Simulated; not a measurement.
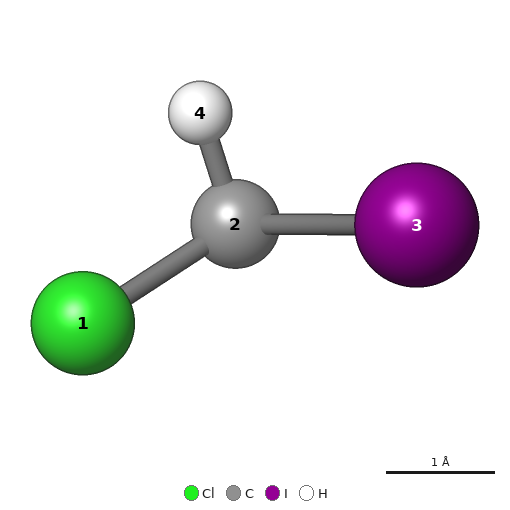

Numbered structure. Charge −1, singlet. The computed structure is the end point of a PBE0-D4/def2-TZVPD optimisation. No frequency run is at hand to confirm it as a minimum.

> What is the geometry at C2?

C2 has 3 neighbours (Cl1 at 1.85, I3 at 2.29, H4 at 1.11 Å); the arrangement is trigonal pyramidal.

Timing: the PBE0-D4/def2-TZVPD relaxation behind this (4 atoms in its input) took 27 s (wall time) on 2 threads of Arm Neoverse V2. The host was shared with other jobs. The program was a development build.
